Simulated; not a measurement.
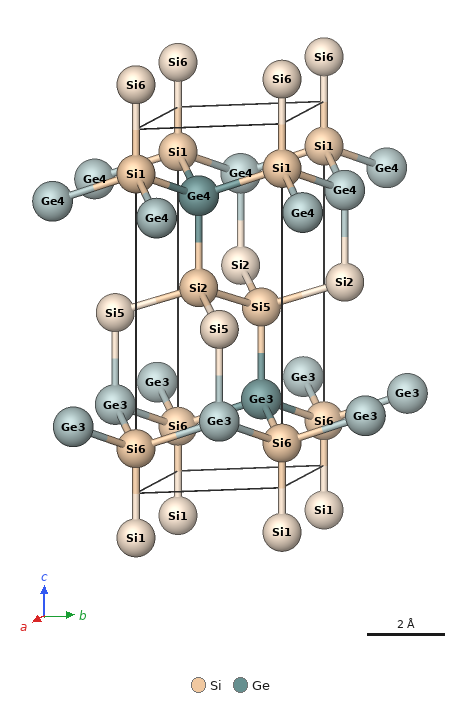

Fig. 1: The structure as given in the input (ball-and-stick view of the cell of the calculation, seen slightly off an axis; neighbours outside the cell are drawn fainter; atoms are numbered from 1 in the order of the input). An atom can appear more than once, as a periodic image. Near neighbours in the periodic cell (some may lie outside the picture): Si has 3 Ge at 2.41 Å and 1 Si at 2.36 Å; Si has 1 Ge at 2.43 Å and 3 Si at 2.39 Å; Ge has 4 Si at 2.41 to 2.43 Å.

**Geometry relaxation of GeSi2 (part 1 of 2)**

- system: GeSi2 (P-3m1, 6 atoms in the cell)
- method: DFT, r2SCAN, plane waves, PAW, no spin polarisation

The structure was built on a prototype by a generator. The geometry comes from this level: PBE. Figures and captions count atoms from 1; the log counts them from 0 in places.

## Log
```
Engine: dft, x86_64-unknown-linux-gnu
Pseudopotentials: kind: paw
Pseudopotential: Si, paw, valence charge 4, recommended cutoff 500 eV (meta_gga), Si.paw
Pseudopotential: Ge, paw, valence charge 14, recommended cutoff 500 eV (meta_gga), Ge.paw
Functional definition: r2SCAN
  parameter k0 = 0.174
  parameter k1 = 0.065
  parameter a1 = 4.9479
  exchange = r2scan_x(k0 = k0, k1 = k1, a1 = a1)
  correlation = r2scan_c
Crystal: 6 atoms, lattice volume = 128.532 Å³
Basis set: ecut = 500 eV, 3245 PW (Γ), exchange–correlation on 120×120×288 points (64 copies of the dense FFT grid, shifted against one another)
Bands: 28, of which v1, the nominal top of the filled ones, is band 22 counted from 1 (21 counted from 0)
Symmetry: 12 space group operations
Space group: P-3m1 (ITA 164), of the structure as read, at distance tolerance 5.0e-5 Å
k-points: 69 of 576
Non-local potential: Si, projectors of the file, l = 0: 2, l = 1: 2, l = 2: 2
Non-local potential: Ge, projectors of the file, l = 0: 2, l = 1: 2, l = 2: 3, l = 3: 1
PAW form: soft (Blöchl's): semilocal exchange-correlation on the pseudo side does not see the compensation charge
PAW frozen core: Si, regenerated for the run's functional (the file was generated under x = pbe(κ = 0.804, μ = 0.2195149727645171), c = pbe(β = 0.06672455060314922))
PAW frozen core: Ge, regenerated for the run's functional (the file was generated under x = pbe(κ = 0.804, μ = 0.2195149727645171), c = pbe(β = 0.06672455060314922))
PAW one-centre angular grid: Si, 302 points (default); XC on 160 Gauss nodes
PAW one-centre angular grid: Ge, 590 points (default); XC on 160 Gauss nodes
Initial density: superposition of atomic densities (neutral atoms: chi_scale 0, normalization atom), corrected by the library's trained network
Initial wavefunctions: pseudopotential atomic-orbital guess
Functional: x = r2scan, c = r2scan; τ floored in thin density (d = 2e-4 eV/Å³)
SCF iter   1: F=—  HF=-11161.976195 eV  |F-HF|=—  |Δ(HF+E_count)|=         —  Δρ=4.90e-3  dr2=4.28e-2  dr2_τ=2.53e-2  ethr=1.77e-3  ⟨swp⟩=7.4  Hψ=9615  notcnv=0
preconditioner: auto → Resta (q_TF=auto, 2.282 Å⁻¹)  ε∞=4.6  [insulator: Δε(μ)=0.794 eV  Ē_g=8.452 eV  σ=0.020 eV  W_gap=1.00  n_scr=36 (ndim 8)  ℏωp=16.0 eV  f_vac=0.000  D(μ)=0.00/eV (n_scr^D=0)  ε∞_Penn≈4.6]
SCF iter   2: F=—  HF=-11162.002236 eV  |F-HF|=—  |Δ(HF+E_count)|=   2.60e-2  Δρ=2.02e-3  dr2=7.33e-3  dr2_τ=4.78e-5  ethr=9.74e-5  ⟨swp⟩=3.0  Hψ=4477  notcnv=0  defer=107
SCF iter   3: F=—  HF=-11162.000613 eV  |F-HF|=—  |Δ(HF+E_count)|=   1.62e-3  Δρ=1.18e-3  dr2=1.84e-3  dr2_τ=1.49e-5  ethr=1.67e-5  ⟨swp⟩=3.0  Hψ=3536  notcnv=0  defer=38
automatic band count: iteration 3 solves 27 bands in place of 28: the levels show a gap, and the empty bands left out lie too high to hold charge; the band table lists the bands solved (type scf.n_extra_bands for more)
SCF iter   4: F=—  HF=-11162.000200 eV  |F-HF|=—  |Δ(HF+E_count)|=   4.13e-4  Δρ=2.36e-4  dr2=5.51e-5  dr2_τ=6.57e-7  ethr=4.19e-6  ⟨swp⟩=2.0  Hψ=2561  notcnv=0  defer=38
SCF iter   5: F=—  HF=-11162.000203 eV  |F-HF|=—  |Δ(HF+E_count)|=   3.08e-6  Δρ=4.90e-5  dr2=4.31e-6  dr2_τ=3.92e-8  ethr=1.25e-7  ⟨swp⟩=2.7  Hψ=3470  notcnv=0  defer=38
SCF iter   6: F=—  HF=-11162.000204 eV  |F-HF|=—  |Δ(HF+E_count)|=   1.06e-6  Δρ=1.06e-5  dr2=1.67e-7  dr2_τ=1.48e-9  ethr=9.79e-9  ⟨swp⟩=2.5  Hψ=2984  notcnv=0  defer=38
SCF iter   7: F=-11162.000205 eV  HF=-11162.000205 eV  |F-HF|=5.90e-9  |Δ(HF+E_count)|=   9.49e-8  Δρ=2.08e-6  dr2=7.84e-9  dr2_τ=5.38e-11  ethr=2.27e-10  ⟨swp⟩=4.1  Hψ=6703  notcnv=0
SCF 1 converged in 7 iterations: F = -11162.000205 eV  dr2 = 7.84e-9
  greatest PAW one-centre occupation: 0.998 electrons in one spin orbital (limit 2), on the Ge atom at site 3 (counted from 0), in its partial waves of l = 2
relax step   1: F+E_penalty+E_count = -11162.00020452 eV  Δ(F+E_penalty+E_count) = +0.000e0 eV  max|allowed force component| = 6.919e-2 eV/Å  Δτ_max = 0.0000 Å  P = -2.005 GPa  Ω = 128.532 Å³  (7 SCF iters, dr2 threshold 1.00e-7 eV, accepted)
Crystal: 6 atoms, lattice volume = 125.850 Å³
Basis set: ecut = 500 eV, 3185 PW (Γ), exchange–correlation on 120×120×288 points (64 copies of the dense FFT grid, shifted against one another)
Initial density: handed on by an earlier stage of this run
Initial wavefunctions: those handed on with the density
iter 1 solved again at ethr=4.88e-6 eV; its pass at ethr=3.10e-3 eV (dr2=2.15e-3 eV) is discarded
SCF iter   1: F=—  HF=-11162.014086 eV  |F-HF|=—  |Δ(HF+E_count)|=         —  Δρ=1.01e-3  dr2=2.10e-3  dr2_τ=1.20e-3  ethr=4.88e-6  ⟨swp⟩=2.0  Hψ=10674  notcnv=0
automatic band count: iteration 1 solves 27 bands in place of 28: the levels show a gap, and the empty bands left out lie too high to hold charge; the band table lists the bands solved (type scf.n_extra_bands for more)
preconditioner: auto → Resta (q_TF=auto, 2.290 Å⁻¹)  ε∞=4.8  [insulator: Δε(μ)=0.768 eV  Ē_g=8.291 eV  σ=0.020 eV  W_gap=1.00  n_scr=36 (ndim 8)  ℏωp=16.2 eV  f_vac=0.000  D(μ)=0.00/eV (n_scr^D=0)  ε∞_Penn≈4.8]
SCF iter   2: F=—  HF=-11162.020214 eV  |F-HF|=—  |Δ(HF+E_count)|=   6.13e-3  Δρ=7.47e-4  dr2=1.05e-3  dr2_τ=3.44e-6  ethr=4.78e-6  ⟨swp⟩=2.0  Hψ=3038  notcnv=0
SCF iter   3: F=—  HF=-11162.020175 eV  |F-HF|=—  |Δ(HF+E_count)|=   3.86e-5  Δρ=1.94e-4  dr2=8.82e-5  dr2_τ=1.63e-6  ethr=2.39e-6  ⟨swp⟩=2.1  Hψ=2583  notcnv=0
SCF iter   4: F=—  HF=-11162.020139 eV  |F-HF|=—  |Δ(HF+E_count)|=   3.59e-5  Δρ=1.12e-4  dr2=1.26e-5  dr2_τ=1.13e-7  ethr=2.00e-7  ⟨swp⟩=2.0  Hψ=3380  notcnv=0
SCF iter   5: F=—  HF=-11162.020140 eV  |F-HF|=—  |Δ(HF+E_count)|=   1.36e-6  Δρ=3.41e-5  dr2=1.60e-6  dr2_τ=2.31e-8  ethr=2.86e-8  ⟨swp⟩=3.0  Hψ=3381  notcnv=0
SCF iter   6: F=-11162.020141 eV  HF=-11162.020141 eV  |F-HF|=6.29e-8  |Δ(HF+E_count)|=   4.91e-7  Δρ=8.87e-6  dr2=1.83e-7  dr2_τ=1.64e-9  ethr=1.36e-9  ⟨swp⟩=4.7  Hψ=6873  notcnv=0
SCF 2 converged in 6 iterations: F = -11162.020141 eV  dr2 = 1.83e-7
relax step   2: F+E_penalty+E_count = -11162.02014083 eV  Δ(F+E_penalty+E_count) = -1.994e-2 eV  max|allowed force component| = 1.823e-2 eV/Å  Δτ_max = 0.0044 Å  P = -0.246 GPa  Ω = 125.850 Å³  energy of the carried Pulay correction = +3.829e-4 eV  (6 SCF iters, dr2 threshold 6.00e-7 eV, accepted)
Crystal: 6 atoms, lattice volume = 125.471 Å³
iter 1 solved again at ethr=1.64e-7 eV; its pass at ethr=3.10e-3 eV (dr2=7.21e-5 eV) is discarded
SCF iter   1: F=—  HF=-11162.020298 eV  |F-HF|=—  |Δ(HF+E_count)|=         —  Δρ=2.22e-4  dr2=7.02e-5  dr2_τ=6.55e-5  ethr=1.64e-7  ⟨swp⟩=2.4  Hψ=10495  notcnv=0
automatic band count: iteration 1 solves 27 bands in place of 28: the levels show a gap, and the empty bands left out lie too high to hold charge; the band table lists the bands solved (type scf.n_extra_bands for more)
preconditioner: auto → Resta (q_TF=auto, 2.291 Å⁻¹)  ε∞=4.8  [insulator: Δε(μ)=0.767 eV  Ē_g=8.298 eV  σ=0.020 eV  W_gap=1.00  n_scr=36 (ndim 8)  ℏωp=16.2 eV  f_vac=0.000  D(μ)=0.00/eV (n_scr^D=0)  ε∞_Penn≈4.8]
SCF iter   2: F=—  HF=-11162.020483 eV  |F-HF|=—  |Δ(HF+E_count)|=   1.85e-4  Δρ=1.54e-4  dr2=3.37e-5  dr2_τ=1.18e-7  ethr=1.60e-7  ⟨swp⟩=2.0  Hψ=2691  notcnv=0
SCF iter   3: F=—  HF=-11162.020482 eV  |F-HF|=—  |Δ(HF+E_count)|=   1.53e-6  Δρ=3.35e-5  dr2=1.80e-6  dr2_τ=3.83e-8  ethr=7.66e-8  ⟨swp⟩=3.0  Hψ=3350  notcnv=0
SCF iter   4: F=—  HF=-11162.020481 eV  |F-HF|=—  |Δ(HF+E_count)|=   7.18e-7  Δρ=1.92e-5  dr2=3.18e-7  dr2_τ=3.40e-9  ethr=4.10e-9  ⟨swp⟩=2.0  Hψ=3381  notcnv=0
SCF iter   5: F=-11162.020481 eV  HF=-11162.020481 eV  |F-HF|=9.53e-10  |Δ(HF+E_count)|=   4.16e-8  Δρ=8.11e-6  dr2=8.12e-8  dr2_τ=6.78e-10  ethr=3.74e-10  ⟨swp⟩=4.0  Hψ=6002  notcnv=0
SCF 3 converged in 5 iterations: F = -11162.020481 eV  dr2 = 8.12e-8
relax step   3: F+E_penalty+E_count = -11162.02048115 eV  Δ(F+E_penalty+E_count) = -3.403e-4 eV  max|allowed force component| = 9.544e-3 eV/Å  Δτ_max = 0.0024 Å  P = +0.019 GPa  Ω = 125.471 Å³  energy of the carried Pulay correction = +4.377e-4 eV  (5 SCF iters, dr2 threshold 1.65e-7 eV, accepted)
Crystal: 6 atoms, lattice volume = 125.493 Å³
iter 1 solved again at ethr=1.88e-8 eV; its pass at ethr=3.10e-3 eV (dr2=8.25e-6 eV) is discarded
SCF iter   1: F=—  HF=-11162.020480 eV  |F-HF|=—  |Δ(HF+E_count)|=         —  Δρ=8.99e-5  dr2=8.28e-6  dr2_τ=1.20e-5  ethr=1.88e-8  ⟨swp⟩=2.4  Hψ=9504  notcnv=0
automatic band count: iteration 1 solves 27 bands in place of 28: the levels show a gap, and the empty bands left out lie too high to hold charge; the band table lists the bands solved (type scf.n_extra_bands for more)
preconditioner: auto → Resta (q_TF=auto, 2.291 Å⁻¹)  ε∞=4.8  [insulator: Δε(μ)=0.768 eV  Ē_g=8.297 eV  σ=0.020 eV  W_gap=1.00  n_scr=36 (ndim 8)  ℏωp=16.2 eV  f_vac=0.000  D(μ)=0.00/eV (n_scr^D=0)  ε∞_Penn≈4.8]
SCF iter   2: F=—  HF=-11162.020497 eV  |F-HF|=—  |Δ(HF+E_count)|=   1.74e-5  Δρ=5.72e-5  dr2=3.18e-6  dr2_τ=1.09e-8  ethr=1.88e-8  ⟨swp⟩=2.0  Hψ=2672  notcnv=0
SCF iter   3: F=—  HF=-11162.020497 eV  |F-HF|=—  |Δ(HF+E_count)|=   5.42e-7  Δρ=6.75e-6  dr2=9.44e-8  dr2_τ=2.51e-9  ethr=7.23e-9  ⟨swp⟩=2.0  Hψ=2411  notcnv=0
SCF iter   4: F=—  HF=-11162.020497 eV  |F-HF|=—  |Δ(HF+E_count)|=   9.72e-9  Δρ=4.26e-6  dr2=2.30e-8  dr2_τ=1.45e-10  ethr=2.15e-10  ⟨swp⟩=2.0  Hψ=3368  notcnv=0
SCF iter   5: F=-11162.020497 eV  HF=-11162.020497 eV  |F-HF|=4.35e-9  |Δ(HF+E_count)|=   2.75e-9  Δρ=1.87e-6  dr2=4.85e-9  dr2_τ=3.73e-11  ethr=1.29e-11  ⟨swp⟩=4.0  Hψ=6696  notcnv=0
SCF 4 converged in 5 iterations: F = -11162.020497 eV  dr2 = 4.85e-9
relax step   4: F+E_penalty+E_count = -11162.02049688 eV  Δ(F+E_penalty+E_count) = -1.573e-5 eV  max|allowed force component| = 1.609e-3 eV/Å  Δτ_max = 0.0013 Å  P = +0.004 GPa  Ω = 125.493 Å³  energy of the carried Pulay correction = +4.345e-4 eV  (5 SCF iters, dr2 threshold 5.69e-9 eV, accepted)
Initial wavefunctions: pseudopotential atomic-orbital guess (no wavefunctions were taken with the density)
iter 1 solved again at ethr=2.41e-7 eV; its pass at ethr=3.10e-3 eV (dr2=1.06e-4 eV) is discarded
SCF iter   1: F=—  HF=-11162.020069 eV  |F-HF|=—  |Δ(HF+E_count)|=         —  Δρ=1.46e-5  dr2=4.85e-8  dr2_τ=1.75e-7  ethr=2.41e-7  ⟨swp⟩=3.4  Hψ=14718  notcnv=0
eigensolver tolerance schedule: the retry pair's looser diagonalisation over-reported the residual by 2181.15 of it (diagonalisation noise at 0.20 of the residual, at the tolerance the schedule requests for it); recorded, not acted on — ethr = c·dr2/N_el stays at c = 1.0e-1
preconditioner: auto → Resta (q_TF=auto, 2.291 Å⁻¹)  ε∞=4.6  [insulator: Δε(μ)=0.769 eV  Ē_g=8.539 eV  σ=0.020 eV  W_gap=1.00  n_scr=36 (ndim 8)  ℏωp=16.2 eV  f_vac=0.000  D(μ)=0.00/eV (n_scr^D=0)  ε∞_Penn≈4.6]
SCF iter   2: F=—  HF=-11162.020072 eV  |F-HF|=—  |Δ(HF+E_count)|=   2.97e-6  Δρ=9.65e-6  dr2=3.46e-8  dr2_τ=2.33e-9  ethr=1.10e-10  ⟨swp⟩=2.5  Hψ=3620  notcnv=0
SCF iter   3: F=—  HF=-11162.020072 eV  |F-HF|=—  |Δ(HF+E_count)|=   6.52e-8  Δρ=2.06e-6  dr2=1.98e-9  dr2_τ=1.68e-10  ethr=7.87e-11  ⟨swp⟩=2.0  Hψ=2760  notcnv=0
SCF iter   4: F=—  HF=-11162.020072 eV  |F-HF|=—  |Δ(HF+E_count)|=   1.19e-9  Δρ=4.85e-7  dr2=2.13e-10  dr2_τ=1.42e-12  ethr=4.51e-12  ⟨swp⟩=2.0  Hψ=3450  notcnv=0
SCF iter   5: F=-11162.020072 eV  HF=-11162.020072 eV  |F-HF|=3.64e-12  |Δ(HF+E_count)|=  7.28e-11  Δρ=7.91e-8  dr2=9.87e-12  dr2_τ=2.40e-13  ethr=1.00e-12  ⟨swp⟩=4.0  Hψ=6764  notcnv=0
SCF 5 converged in 5 iterations: F = -11162.020072 eV  dr2 = 9.87e-12
relax step   5: F+E_penalty+E_count = -11162.02007191 eV  Δ(F+E_penalty+E_count) = +4.250e-4 eV  max|allowed force component| = 1.626e-3 eV/Å  Δτ_max = 0.0000 Å  P = +0.003 GPa  Ω = 125.493 Å³  stress off target by 3.87e-3 GPa  SCF on the basis re-selected at this cell (its energy is not comparable with the rows above)  (5 SCF iters)
```

Run time: the r2SCAN relaxation behind this (6 atoms in its input) took 9.5 s (wall time) on 4 threads of AMD EPYC 9R45 (Zen 5), with a peak memory of 0.9 GiB. Command: `dft run input.yaml --threads 4 --pin off --max-ram 6451MiB --backend cpu --events-out ev --progress --plain --runs-dir out`. The host was shared, so the time is rough. The program was a development build.
